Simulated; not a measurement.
# Si₄C₁₁: single-point calculation

The run: single-point calculation of Si₄C₁₁ (disordered cell, 15 atoms in the cell). Method and program: DFT PBE, scalar-relativistic, plane waves, PAW, no spin polarisation.

It belongs to a series of runs on one base structure; here: last frame at 4000 K on a finer mesh. Figures and captions count atoms from 1; the log counts them from 0 in places.

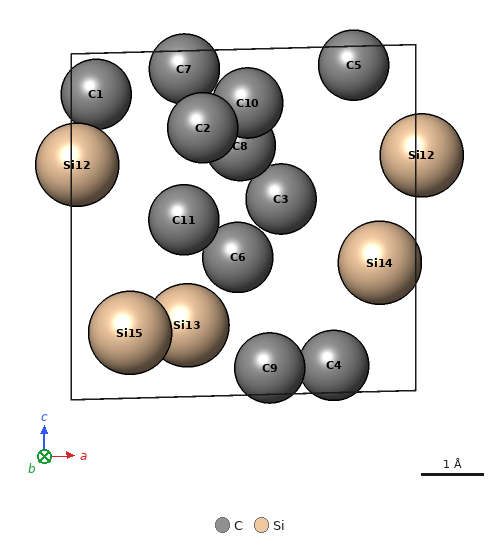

The structure as given in the input (spheres-only view of the cell of the calculation, along the b axis; atoms are numbered from 1 in the order of the input). An atom can appear more than once, as a periodic image.

Input file:
```yaml
crystal:
  lattice:
    - [5.568485, 0.167797, 0.071149]
    - [0.167797, 5.474915, -0.094329]
    - [0.071149, -0.094329, 5.583751]
  atoms:
    - { symbol: C, position: [0.0722915815, 0.8972588964, 0.8813381443] }
    - { symbol: C, position: [0.3816163458, 0.1138401543, 0.7762751707] }
    - { symbol: C, position: [0.6089585788, 0.6543377968, 0.5641748069] }
    - { symbol: C, position: [0.761730138, 0.5244405295, 0.0789325987] }
    - { symbol: C, position: [0.8196017272, 0.8056842936, 0.945440503] }
    - { symbol: C, position: [0.4832606307, 0.894245566, 0.3987991908] }
    - { symbol: C, position: [0.3283135451, 0.9322645284, 0.9474610189] }
    - { symbol: C, position: [0.4905353825, 0.5323912488, 0.7217676107] }
    - { symbol: C, position: [0.5761314906, 0.3783626045, 0.0765852885] }
    - { symbol: C, position: [0.5120402004, 0.3324549188, 0.8444136099] }
    - { symbol: C, position: [0.3268474509, 0.0513308299, 0.5117652756] }
    - { symbol: Si, position: [0.0172557652, 0.2037885422, 0.679245333] }
    - { symbol: Si, position: [0.337123352, 0.6309967876, 0.2062666288] }
    - { symbol: Si, position: [0.8956963211, 0.5418438193, 0.372115771] }
    - { symbol: Si, position: [0.1707681255, 0.2596269936, 0.1891996157] }
basis:
  ecutwfc: 420
kpoints:
  mp_grid: { grid: [4, 4, 4] }
hamiltonian:
  xc: pbe
scf:
  occupations: { method: fermi_dirac, width: 0.3447 }
output:
  forces: true
  stress: true
  eigenvalues: true
  populations: true
  write_density: true
  write_potential: true
  elf: true
  volumetric_format: npy
```

Run on 2 threads of Intel Xeon @ 2.50GHz (Skylake/Cascade Lake), 189 GiB of memory available, shared host.

Launched with:
```bash
dft run input.yaml --threads 2 --pin off --max-ram 5120MiB --backend cpu --events-out ev --progress --plain --runs-dir out
```

Output:
```
band count auto-derived: 50 (N_el = 60.0; filled up to band 30; 45 by the electrons, moments and atoms)
Engine: dft, x86_64-unknown-linux-gnu
Pseudopotentials: kind: paw
Pseudopotential: C, paw, valence charge 4, recommended cutoff 420 eV (normal), C.paw
Pseudopotential: Si, paw, valence charge 4, recommended cutoff 420 eV (normal), Si.paw
Functional definition: PBE
  parameter kappa = 0.804
  parameter beta = 0.06672455060314922
  exchange = pbe_x(kappa = kappa, mu = beta*pi^2/3)
  correlation = pbe_c(beta = beta)
Crystal: 15 atoms, lattice volume = 169.995 Å³
Basis set: ecut = 420 eV, 3319 PW (Γ), exchange–correlation on 80×80×80 points (8 copies of the dense FFT grid, shifted against one another)
Bands: 50, of which v1, the nominal top of the filled ones, is band 30 counted from 1 (29 counted from 0)
Symmetry: 1 space group operations
Space group: P1 (ITA 1), of the structure as read, at distance tolerance 5.5e-5 Å
k-points: 36 of 64 (time reversal used)
Non-local potential: C, projectors of the file, l = 0: 2, l = 1: 2, l = 2: 1
Non-local potential: Si, projectors of the file, l = 0: 2, l = 1: 2, l = 2: 2
PAW form: soft (Blöchl's): semilocal exchange-correlation on the pseudo side does not see the compensation charge
PAW one-centre angular grid: C, 110 points (default); XC on 64 Gauss nodes
PAW one-centre angular grid: Si, 110 points (default); XC on 64 Gauss nodes
Initial density: superposition of atomic densities (neutral atoms: chi_scale 0, normalization atom), corrected by the library's trained network
Initial wavefunctions: pseudopotential atomic-orbital guess
Functional: x = pbe(κ = 0.804, μ = 0.2195149727645171), c = pbe(β = 0.06672455060314922)
SCF iter   1: F=—  HF=-5281.560938 eV  |F-HF|=—  |Δ(HF+E_count)|=         —  Δρ=1.03e-2  dr2=1.91e-1  ethr=1.77e-3  ⟨swp⟩=8.3  Hψ=9063  notcnv=0
preconditioner: auto → Kerker (q_TF=auto, 2.294 Å⁻¹)  [metal: Δε(μ)=0.014 eV  Ē_g=11.687 eV  σ=0.345 eV  W_gap=0.01  n_scr=30 (ndim 8)  ℏωp=22.1 eV  f_vac=0.000  D(μ)=4.36/eV (n_scr^D=26)]
SCF iter   2: F=—  HF=-5281.543292 eV  |F-HF|=—  |Δ(HF+E_count)|=   1.76e-2  Δρ=5.20e-3  dr2=5.85e-2  ethr=3.19e-4  ⟨swp⟩=1.0  Hψ=2088  notcnv=0
SCF iter   3: F=—  HF=-5281.536343 eV  |F-HF|=—  |Δ(HF+E_count)|=   6.95e-3  Δρ=9.77e-4  dr2=2.24e-3  ethr=9.75e-5  ⟨swp⟩=2.0  Hψ=2347  notcnv=0
SCF iter   4: F=—  HF=-5281.536319 eV  |F-HF|=—  |Δ(HF+E_count)|=   2.34e-5  Δρ=3.22e-4  dr2=3.96e-4  ethr=3.74e-6  ⟨swp⟩=2.4  Hψ=2745  notcnv=0
SCF iter   5: F=—  HF=-5281.536373 eV  |F-HF|=—  |Δ(HF+E_count)|=   5.41e-5  Δρ=1.13e-4  dr2=4.92e-5  ethr=6.60e-7  ⟨swp⟩=2.2  Hψ=2657  notcnv=0
SCF iter   6: F=—  HF=-5281.536368 eV  |F-HF|=—  |Δ(HF+E_count)|=   5.31e-6  Δρ=3.67e-5  dr2=5.26e-6  ethr=8.21e-8  ⟨swp⟩=2.7  Hψ=3058  notcnv=0
SCF iter   7: F=—  HF=-5281.536370 eV  |F-HF|=—  |Δ(HF+E_count)|=   2.03e-6  Δρ=9.37e-6  dr2=3.43e-7  ethr=8.76e-9  ⟨swp⟩=2.3  Hψ=2754  notcnv=0
SCF iter   8: F=-5281.536370 eV  HF=-5281.536370 eV  |F-HF|=6.63e-9  |Δ(HF+E_count)|=   1.31e-7  Δρ=3.19e-6  dr2=4.16e-8  ethr=1.67e-10  ⟨swp⟩=12.4  Hψ=12990  notcnv=0
SCF 1 converged in 8 iterations: F = -5281.536370 eV  dr2 = 4.16e-8
  greatest PAW one-centre occupation: 0.712 electrons in one spin orbital (limit 2), on the C atom at site 7 (counted from 0), in its partial waves of l = 0
```

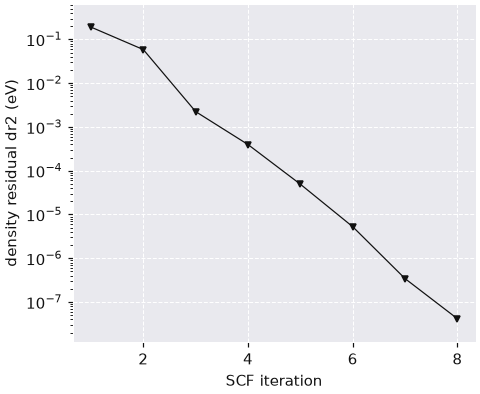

Convergence of the self-consistent field: density residual dr2 against the SCF iteration. The residual falls at every step.

```
SCF converged after 8 iterations
Free energy (F): -5281.536370 eV
Harris-Foulkes:  -5281.536370 eV  (|F-HF|=6.63e-9)
Internal energy: -5279.826105 eV  (E = F + TS)
E sigma→0 (E₀):  -5280.681238 eV
Entropy (-TS):   -1.710266 eV (-114.018 meV/atom)
Fermi energy:    7.145712 eV
--- Per-component energies (eV) ---
  E_band       = -15.219118
  E_kinetic    = 1129.513104
  E_local      = -1868.167853  (includes V_loc(G=0)·N_el)
  E_nonlocal   = 404.703596
  E_hartree    = 613.014670
  E_xc         = -741.340257
  E_vxc        = -830.945461  (∫ρ·V_xc dr)
  E_paw        = -3136.711642  (= ΣΔE_a)
  E_vpaw       = -76.349155  (= ΣTr[D̂ρ^β])
  E_aug_tail   = 0.000104  (compensation charges beyond the density's cutoff)
  E_ewald      = -1680.837827
  E_smearing   = -1.710266  (= −TS)
  E_closure    = 0.000000  (closes the sum)
  Σ components = -5281.536370   (vs F -5281.536370, Δ=0.00e0)
--- Forces (eV/Å), atoms counted from 1 ---
  atom   1  C     -5.19467915    -1.17584559     1.13564242
  atom   2  C      1.73445383     1.58742664    -0.65383737
  atom   3  C      0.30882846     2.44825368    -1.89917071
  atom   4  C      3.05973658     3.91998597     0.02211473
  atom   5  C      4.53506150    -1.55171461     0.14726474
  atom   6  C      0.34927577    -5.50681397     0.98603776
  atom   7  C     -3.86899783    -0.69067659     0.54136999
  atom   8  C      0.45927813     2.02768828    -3.44542220
  atom   9  C     -0.21473850     0.36973207     1.95611619
  atom  10  C     -2.94558898    -4.45315649    -2.66106649
  atom  11  C     -0.50790467     2.45069658     1.24169261
  atom  12  Si     0.36101701    -1.03307957     0.23703750
  atom  13  Si     1.20836415     3.67613879    -0.01810950
  atom  14  Si     0.03314083     0.86225002     2.18039622
  atom  15  Si     0.68280958    -2.93083378     0.22991629
  max |Σ_I F_I| component: 5.67e-5 eV/Å
--- Stress (GPa, compression-positive) ---
       -0.707542      -0.880648       3.711070
       -0.880648      -3.724541       5.682463
        3.711070       5.682461      10.118852
  P = ⅓ Tr σ = 1.8956 GPa (18.956 kbar)
--- Band table (eV; the first three rows and the last of 36) ---
  k-point 0: bands = ["-11.5480", "-9.7920", "-8.1615", "-7.7375", "-7.1004", "-4.9443", "-4.7626", "-3.7866", "-3.4726", "-2.5195", "-1.5912", "-1.4756", "-0.5861", "0.0264", "0.5125", "0.7617", "0.9986", "1.9994", "2.3485", "2.4382", "3.2201", "3.3127", "3.9475", "4.1409", "4.6284", "5.2611", "5.5116", "5.8086", "6.4970", "7.1069", "7.2383", "7.9731", "8.5621", "9.0350", "9.2974", "10.0981", "10.3768", "10.6920", "10.9376", "11.1474", "11.5979", "12.0514", "12.5122", "12.7380", "13.4852", "14.2796", "14.3483", "14.4808", "15.0622", "15.2576"]
  k-point 1: bands = ["-11.4764", "-9.8087", "-8.5667", "-7.4657", "-7.1265", "-4.9964", "-4.5066", "-3.7928", "-3.4295", "-2.5983", "-1.7950", "-0.9865", "-0.5022", "-0.4137", "0.3528", "0.6805", "1.3428", "1.9408", "2.2965", "2.6128", "3.1551", "3.3097", "3.6398", "4.4439", "4.7326", "5.0900", "5.4074", "5.8214", "6.4131", "7.3944", "7.5534", "8.1839", "8.4029", "8.8274", "9.1190", "10.0925", "10.2931", "10.4636", "10.9927", "11.2320", "11.5406", "11.9546", "12.4382", "12.9249", "13.3163", "14.0047", "14.2172", "14.5493", "15.0966", "15.4547"]
  k-point 2: bands = ["-11.3942", "-9.8566", "-8.7624", "-7.5275", "-7.0057", "-4.9131", "-4.4361", "-3.7334", "-3.4664", "-2.4889", "-2.0238", "-0.6118", "-0.4710", "-0.2927", "-0.0359", "0.4053", "1.6115", "1.8528", "2.4876", "2.6823", "3.0894", "3.1986", "3.4582", "4.0874", "4.7676", "5.2795", "5.4699", "6.3172", "6.8615", "7.1163", "7.4766", "7.9580", "8.4843", "8.8118", "9.1772", "9.7938", "10.1550", "10.4540", "10.9625", "11.0581", "11.5157", "11.8766", "12.3524", "13.1907", "13.3879", "13.7096", "14.1966", "14.6564", "15.1274", "15.3109"]
  k-point 35: bands = ["-11.1925", "-10.0179", "-8.6659", "-7.9948", "-6.8216", "-5.1131", "-4.5826", "-3.7288", "-3.1262", "-3.0154", "-1.7920", "-0.8298", "-0.3014", "0.0071", "0.6997", "0.8416", "1.4443", "1.8154", "2.1203", "2.9572", "3.2904", "3.7366", "3.8919", "4.2559", "4.7035", "5.0305", "5.3499", "5.9585", "6.4679", "6.6637", "7.1650", "7.3790", "8.2623", "8.9056", "9.5574", "9.6748", "9.9034", "10.2740", "10.8453", "11.1792", "11.7440", "11.9926", "12.3250", "12.9990", "13.2716", "13.7058", "13.8282", "14.3123", "14.5206", "14.7943"]
--- Löwdin populations: 15 sites ---
  site symbol       q [e]
     0      C      4.1809
     1      C      4.0232
     2      C      4.2112
     3      C      4.2393
     4      C      4.1536
     5      C      4.1967
     6      C      4.2198
     7      C      3.9960
     8      C      4.2636
     9      C      3.9712
    10      C      4.2161
    11     Si      3.4934
    12     Si      3.2270
    13     Si      3.4255
    14     Si      3.4928
  spilling = 0.011493 (of n_electrons = 60.000000)
```

File populations.tsv:
```
# site	symbol	l	j	q
# orbitals = lowdin
# n_electrons = 60.000000
# spilling = 0.011493
0	C	0_2S	-	1.127799
0	C	1_2P	-	3.053100
1	C	0_2S	-	0.978397
1	C	1_2P	-	3.044843
2	C	0_2S	-	1.087714
2	C	1_2P	-	3.123519
3	C	0_2S	-	1.100384
3	C	1_2P	-	3.138900
4	C	0_2S	-	1.431154
4	C	1_2P	-	2.722455
5	C	0_2S	-	1.153588
5	C	1_2P	-	3.043087
6	C	0_2S	-	1.159415
6	C	1_2P	-	3.060373
7	C	0_2S	-	0.985344
7	C	1_2P	-	3.010678
8	C	0_2S	-	1.047366
8	C	1_2P	-	3.216244
9	C	0_2S	-	0.910119
9	C	1_2P	-	3.061104
10	C	0_2S	-	1.034763
10	C	1_2P	-	3.181382
11	Si	0_3S	-	1.463764
11	Si	1_3P	-	2.029609
12	Si	0_3S	-	1.169980
12	Si	1_3P	-	2.057057
13	Si	0_3S	-	1.152419
13	Si	1_3P	-	2.273069
14	Si	0_3S	-	1.425026
14	Si	1_3P	-	2.067788
```

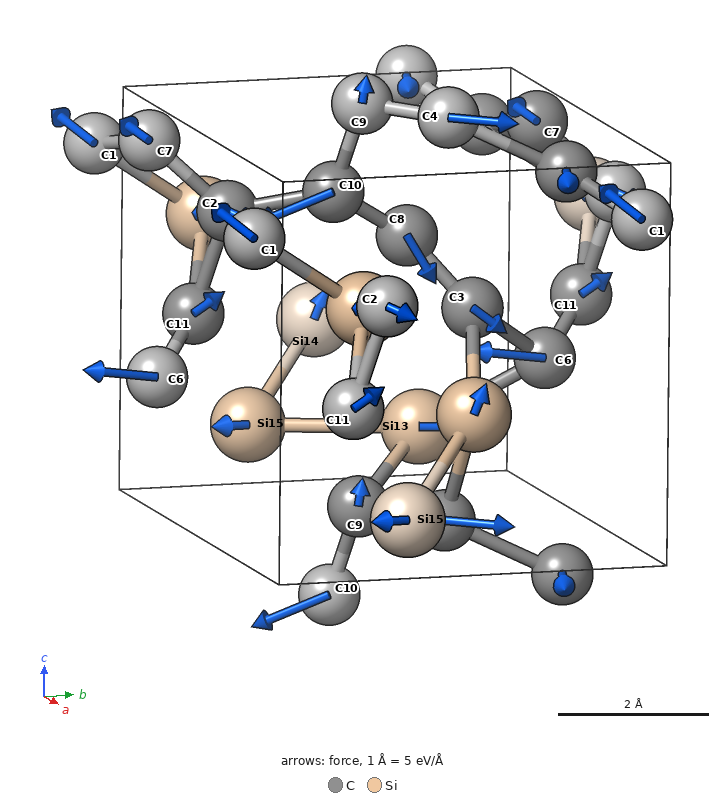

Forces on the atoms as blue arrows (ball-and-stick view of the cell of the calculation, seen slightly off an axis; neighbours outside the cell are drawn fainter; atoms are numbered from 1 in the order of the input). The largest act on C10 (5.97 eV/Å); C6 (5.61 eV/Å); C1 (5.45 eV/Å); C4 (4.97 eV/Å), among others. The geometry is not a stationary point of this energy.

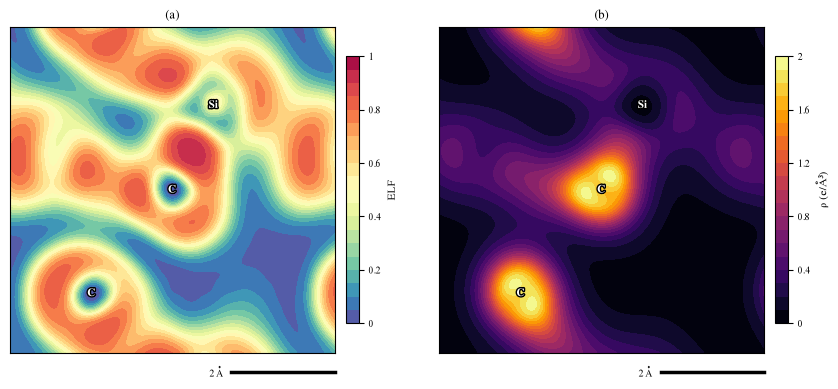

(a) ELF; (b) valence charge density (pseudo) on the (010) plane of the calculation cell. The section cuts through C and Si sites. Si–C (1.82 Å): the density is about 1 e/Å³ at the midpoint; the ELF peaks at about 0.95 between the atoms, which marks localised, shared-pair bonding. Away from the nuclei the density in this plane falls to 0.03 e/Å³ at its lowest. In a PAW calculation such maps are meaningful between the atoms, not at the nuclei.

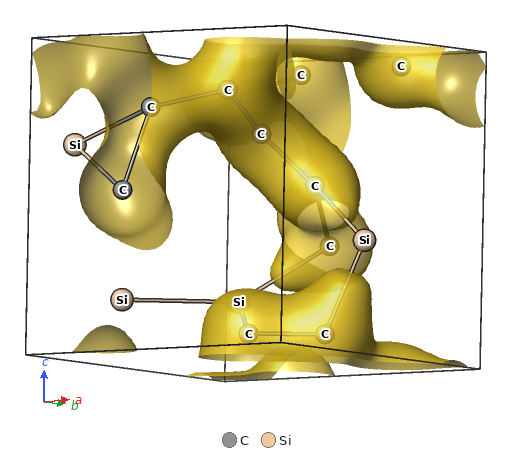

Isosurface of the valence electron density at 0.6 e/Å³ (yellow), seen at an oblique angle. Sticks mark near contacts. The outline is the calculation cell. At this value the density is joined into sheets; it holds about 50 % of the electrons treated as valence. It is pinched off along the Si–Si (2.29 Å) contacts. On the grid the lowest density along these lines, outside the cores, is 2.4 e/Å³ (C–C, 1.31 Å), 0.8 e/Å³ (Si–C, 1.82 Å), 0.51 e/Å³ (Si–Si, 2.29 Å) and 2.2 e/Å³ (C–C, 1.37 Å).

Summary:

- outcome: converged
- electrons treated: 60
- free energy: −5281.5364 eV
- Fermi energy: 7.146 eV
- gap on the k-point mesh: none (metallic)
- pressure: 1.90 GPa
- largest force (length of the vector): 5.966 eV/Å
- wall time: 41 s (CPU time 71 s)
- peak memory: 0.55 GiB
